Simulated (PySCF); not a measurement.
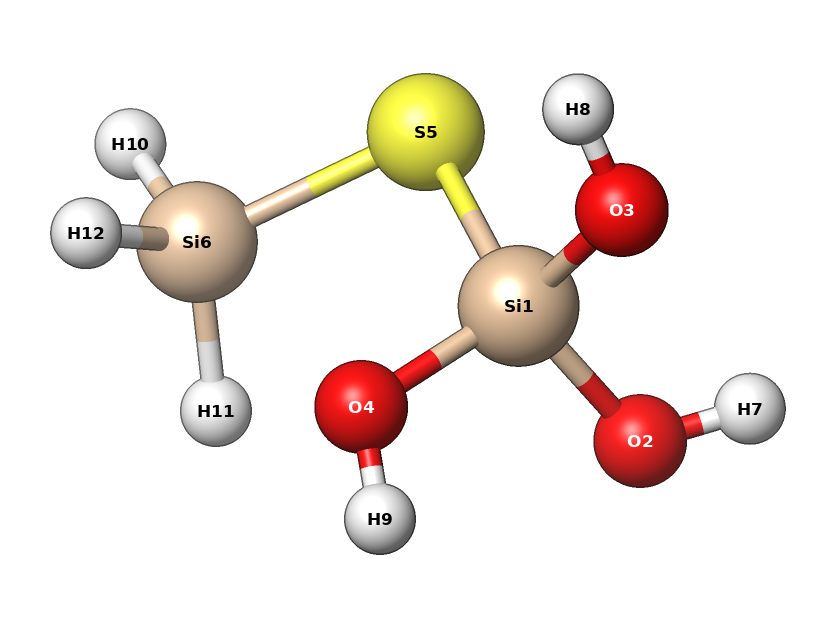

The geometry was computed by an optimisation with PBE0-D3(BJ)/def2-SVP. No frequency run is at hand to confirm it as a minimum. Properties computed with B3LYP/pcJ-1 indirect spin-spin coupling, non-relativistic, gas phase (PySCF 2.14.0). Isotopes: 1H, 17O, 33S, 29Si.

Give the spin–spin coupling constants of these pairs, with the number of bonds between them: Si1/O3, Si1/O2, S5/Si6, Si6/H11, Si1/Si6, Si1/H11.

```csv
pair,bonds apart,J (Hz)
"Si1, O3",1,−26.8
"Si1, O2",1,−26.3
"S5, Si6",1,26.1
"Si6, H11",1,−248.7
"Si1, Si6",2,−2.8
"Si1, H11",3,−2.2
```

Cost: the B3LYP/pcJ-1 indirect spin-spin coupling run behind this (12 atoms in its input) took 37 s (wall time) on one thread of Arm Neoverse V2, with a peak memory of 0.98 GiB. The host was shared with other jobs.
